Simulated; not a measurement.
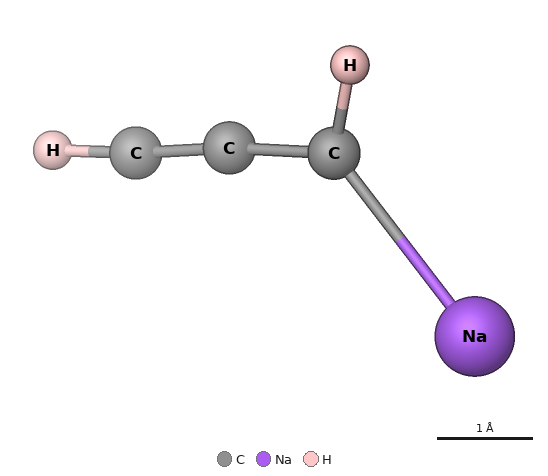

Depth is shown by fading: the farther an atom, the more it takes the colour of the background. The species has charge +1 and is a spin singlet. The computed structure is the end point of a PBE0-D4/def2-TZVP optimisation. No frequency run is at hand to confirm it as a minimum. Masses are those of the most abundant isotopes; constants are for the rigid equilibrium geometry.

**What kind of rotor is it, and what are its rotational constants in cm⁻¹?**

An asymmetric top (Cs): A = 0.935, B = 0.0871, C = 0.0797 cm⁻¹. Ray's parameter κ is −0.98, close to the prolate limit.

Time and hardware: the PBE0-D4/def2-TZVP run behind this (6 atoms in its input) needed 27 s of wall time on 2 threads of Arm Neoverse V1. The host was shared, and the program was a development build.
